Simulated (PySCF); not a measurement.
**N2SeF2: geometry relaxation**

- system: N2SeF2, SMILES F[Se]F.N#N
- method: PBE0-D3(BJ)/def2-SVPD geometry optimisation, gas phase (PySCF 2.14.0)

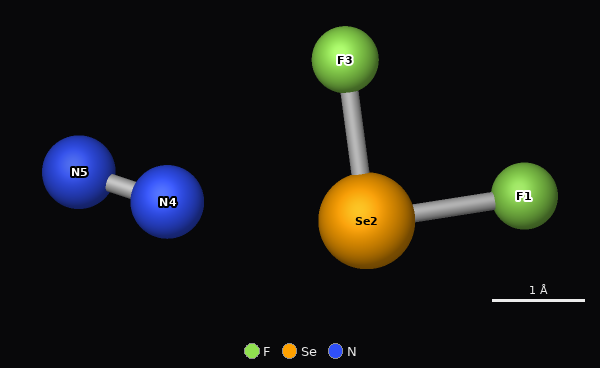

The input geometry (ball-and-stick view, seen on its broad side; atoms are numbered from 1 in the order of the input).

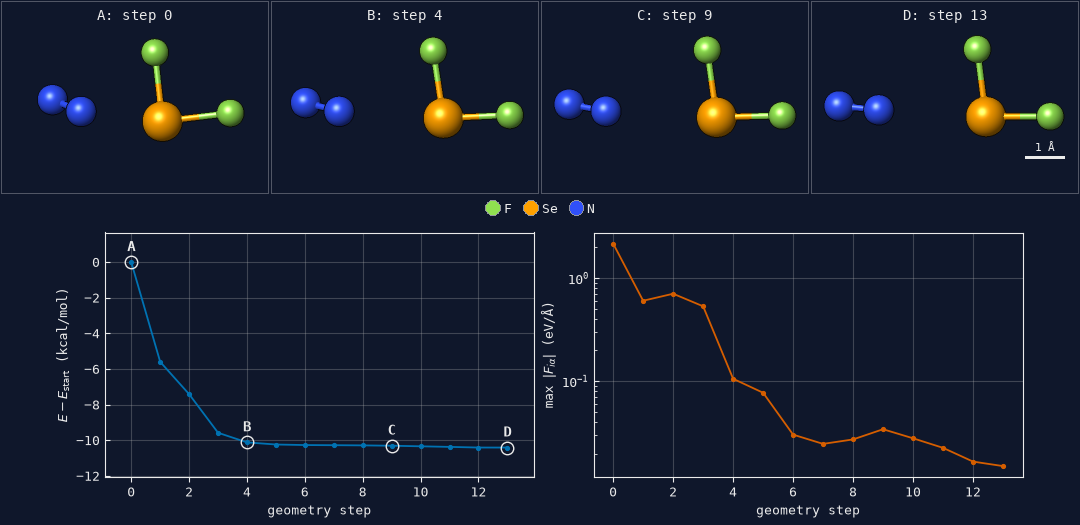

Frames of the relaxation (ball-and-stick view, seen at a tilt) above the curves, on which the letters mark them (steps are counted from 0).

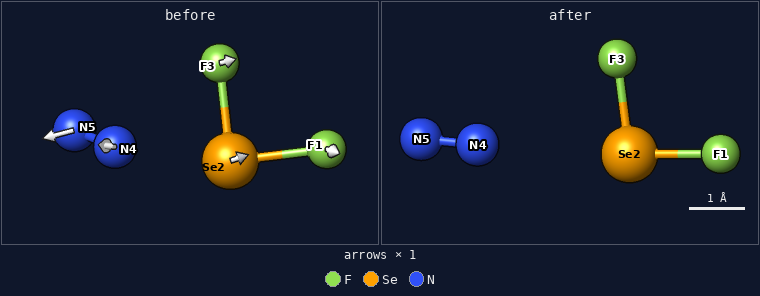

Before (left) and after (right) the relaxation, at one scale (ball-and-stick view, seen at a tilt). The white arrows give the displacements, at true length. The atom that moves furthest after the best rigid fit is N5 (0.62 Å). By element the largest moves are N 0.62 Å, F 0.38 Å, Se 0.37 Å. Among the contacts that change: F1–Se2 1.787 → 1.758 Å, N4–N5 1.110 → 1.097 Å. Among the angles that change: F1–Se2–F3 89.7° → 95.9°. The energy falls by 10.4 kcal/mol in 13 geometry steps. The largest force component goes from 2.2 to 0.015 eV/Å. (Atoms are counted from 1 in the order of the input.)

These pictures come from the run below.

## Input
```
{"job": {"xc": "PBE0", "basis": "def2-SVPD", "d3": "d3bj", "grid": 2, "kind": "geom", "shake": 0.01}, "charge": 0, "multiplicity": 1, "parts": [{"atoms": "0-2", "charge": 0, "multiplicity": 1}, {"atoms": "3-4", "charge": 0, "multiplicity": 1}]}
F     -0.288305     0.603378    -0.808432
Se    -0.370345    -1.058058    -0.154241
F      0.412836    -0.492687     1.352284
N     -0.505099    -2.811608     1.177656
N     -0.933434    -3.302613     2.076785
```

The first line tells a small driver script what to run in PySCF; the rest is the geometry in Å.

Launched with:
```bash
OMP_NUM_THREADS=1 python <driver script> task.json out
```

## Log
```
step   0  E = -2709.59679257  max force = 0.042274
step   1  E = -2709.60570777  max force = 0.011800
step   2  E = -2709.60859879  max force = 0.013803
step   3  E = -2709.61205078  max force = 0.010425
step   4  E = -2709.61291069  max force = 0.002065
step   5  E = -2709.61310028  max force = 0.001511
step   6  E = -2709.61314966  max force = 0.000593
step   7  E = -2709.61316296  max force = 0.000482
step   8  E = -2709.61317809  max force = 0.000533
step   9  E = -2709.61321077  max force = 0.000669
step  10  E = -2709.61326107  max force = 0.000547
step  11  E = -2709.61331329  max force = 0.000441
step  12  E = -2709.61337154  max force = 0.000324
step  13  E = -2709.61337317  max force = 0.000293
optimisation converged
```

## Trajectory as extended XYZ (Å, eV, eV/Å), 14 frames, from step=0 to step=13
```
5
Properties=species:S:1:pos:R:3:forces:R:3 step=0 energy=-73731.88428
F    -0.2883    0.6034   -0.8084   -0.0902  -0.2906  -0.0490
Se   -0.3704   -1.0581   -0.1542    0.5190   1.7067  -0.4626
F     0.4128   -0.4927    1.3523   -0.2165  -0.2261  -0.4058
N    -0.5051   -2.8116    1.1777   -0.9310  -1.6760   2.1738
N    -0.9334   -3.3026    2.0768    0.7187   0.4861  -1.2564
5
Properties=species:S:1:pos:R:3:forces:R:3 step=1 energy=-73732.12688
F    -0.2692    0.6365   -0.9023    0.0122   0.0578  -0.0033
Se   -0.3701   -0.9594   -0.1520    0.1346   0.6068  -0.4581
F     0.4320   -0.4469    1.3360   -0.0115   0.0772  -0.0762
N    -0.5481   -2.8686    1.2488   -0.0427  -0.3908   0.1691
N    -0.9290   -3.4231    2.1135   -0.0925  -0.3510   0.3685
5
Properties=species:S:1:pos:R:3:forces:R:3 step=2 energy=-73732.20555
F    -0.2511    0.6722   -0.9110   -0.0575  -0.1232  -0.0785
Se   -0.3670   -0.9306   -0.1728    0.1811   0.7098  -0.2614
F     0.4400   -0.3854    1.2987   -0.0456  -0.1216  -0.0196
N    -0.5674   -2.9230    1.2839   -0.1724  -0.4374   0.4565
N    -0.9388   -3.4948    2.1454    0.0944  -0.0276  -0.0969
5
Properties=species:S:1:pos:R:3:forces:R:3 step=3 energy=-73732.29948
F    -0.2481    0.7561   -1.0223    0.0776  -0.0324   0.1603
Se   -0.3437   -0.8043   -0.2054   -0.0888  -0.0012  -0.2395
F     0.4624   -0.3503    1.2876    0.0488   0.2010  -0.0139
N    -0.6075   -3.0192    1.3720   -0.2501  -0.4461   0.5361
N    -0.9475   -3.6439    2.2122    0.2126   0.2787  -0.4429
5
Properties=species:S:1:pos:R:3:forces:R:3 step=4 energy=-73732.32288
F    -0.2289    0.7847   -1.0273    0.0253   0.0562  -0.0110
Se   -0.3455   -0.7726   -0.2235   -0.0322  -0.0429  -0.0556
F     0.4707   -0.2808    1.2512    0.0221   0.0514   0.0257
N    -0.6305   -3.0739    1.4084   -0.0097   0.0415  -0.0403
N    -0.9502   -3.7191    2.2353   -0.0055  -0.1062   0.0813
5
Properties=species:S:1:pos:R:3:forces:R:3 step=5 energy=-73732.32804
F    -0.2196    0.8096   -1.0425    0.0056   0.0201  -0.0254
Se   -0.3465   -0.7445   -0.2336    0.0031  -0.0021   0.0081
F     0.4767   -0.2418    1.2347   -0.0025  -0.0001   0.0053
N    -0.6462   -3.1093    1.4343   -0.0084   0.0598  -0.0403
N    -0.9487   -3.7756    2.2511    0.0021  -0.0777   0.0522
5
Properties=species:S:1:pos:R:3:forces:R:3 step=6 energy=-73732.32938
F    -0.2154    0.8266   -1.0557    0.0037  -0.0009  -0.0113
Se   -0.3478   -0.7229   -0.2377    0.0034  -0.0008   0.0133
F     0.4800   -0.2196    1.2276   -0.0049  -0.0020   0.0006
N    -0.6568   -3.1306    1.4510   -0.0224   0.0305   0.0012
N    -0.9444   -3.8150    2.2589    0.0203  -0.0267  -0.0038
5
Properties=species:S:1:pos:R:3:forces:R:3 step=7 energy=-73732.32974
F    -0.2138    0.8349   -1.0621    0.0043  -0.0069  -0.0038
Se   -0.3503   -0.7112   -0.2378    0.0002  -0.0063   0.0119
F     0.4807   -0.2081    1.2255   -0.0040   0.0008   0.0001
N    -0.6625   -3.1399    1.4588   -0.0248   0.0232   0.0109
N    -0.9385   -3.8373    2.2597    0.0243  -0.0108  -0.0191
5
Properties=species:S:1:pos:R:3:forces:R:3 step=8 energy=-73732.33015
F    -0.2129    0.8424   -1.0671    0.0045  -0.0107   0.0018
Se   -0.3559   -0.6991   -0.2351   -0.0021  -0.0114   0.0111
F     0.4799   -0.1958    1.2252   -0.0034   0.0027  -0.0005
N    -0.6685   -3.1465    1.4654   -0.0249   0.0196   0.0151
N    -0.9269   -3.8625    2.2558    0.0258  -0.0001  -0.0274
5
Properties=species:S:1:pos:R:3:forces:R:3 step=9 energy=-73732.33104
F    -0.2135    0.8526   -1.0733    0.0038  -0.0152   0.0081
Se   -0.3724   -0.6783   -0.2242   -0.0035  -0.0171   0.0101
F     0.4755   -0.1727    1.2281   -0.0028   0.0039  -0.0019
N    -0.6784   -3.1522    1.4755   -0.0231   0.0134   0.0181
N    -0.8956   -3.9110    2.2379    0.0255   0.0150  -0.0344
5
Properties=species:S:1:pos:R:3:forces:R:3 step=10 energy=-73732.33241
F    -0.2207    0.8575   -1.0770    0.0002  -0.0184   0.0107
Se   -0.4046   -0.6543   -0.1989    0.0002  -0.0180   0.0089
F     0.4667   -0.1421    1.2370   -0.0031   0.0019  -0.0035
N    -0.6862   -3.1478    1.4891   -0.0150   0.0064   0.0110
N    -0.8395   -3.9748    2.1938    0.0177   0.0281  -0.0272
5
Properties=species:S:1:pos:R:3:forces:R:3 step=11 energy=-73732.33383
F    -0.2284    0.8464   -1.0743   -0.0017  -0.0132   0.0079
Se   -0.4230   -0.6558   -0.1821    0.0036  -0.0162   0.0048
F     0.4597   -0.1381    1.2449   -0.0029   0.0011  -0.0028
N    -0.6832   -3.1297    1.4896   -0.0136   0.0057   0.0065
N    -0.8093   -3.9844    2.1659    0.0146   0.0227  -0.0164
5
Properties=species:S:1:pos:R:3:forces:R:3 step=12 energy=-73732.33542
F    -0.2457    0.8111   -1.0683   -0.0046   0.0028   0.0012
Se   -0.4527   -0.6762   -0.1541    0.0101  -0.0058  -0.0125
F     0.4459   -0.1455    1.2585   -0.0010   0.0015   0.0005
N    -0.6705   -3.0820    1.4845   -0.0167  -0.0030   0.0075
N    -0.7613   -3.9691    2.1234    0.0122   0.0044   0.0033
5
Properties=species:S:1:pos:R:3:forces:R:3 step=13 energy=-73732.33546
F    -0.2437    0.8127   -1.0717   -0.0027   0.0014   0.0000
Se   -0.4446   -0.6790   -0.1635    0.0074  -0.0069  -0.0082
F     0.4474   -0.1486    1.2533   -0.0012   0.0014   0.0002
N    -0.6712   -3.0867    1.4848   -0.0151   0.0035   0.0046
N    -0.7722   -3.9599    2.1411    0.0116   0.0006   0.0033
```

## Summary

| quantity | value |
| --- | --- |
| outcome | converged |
| total energy | −2709.613373 hartree |
| dipole moment | 2.50 D |
| point group | Cs |
| hardware | 1 CPU thread, shared host |
| wall time | 2 min |
| peak memory | 0.54 GiB |

Hardware: one thread of Intel Xeon Platinum 8175M. The machine was shared with other jobs.
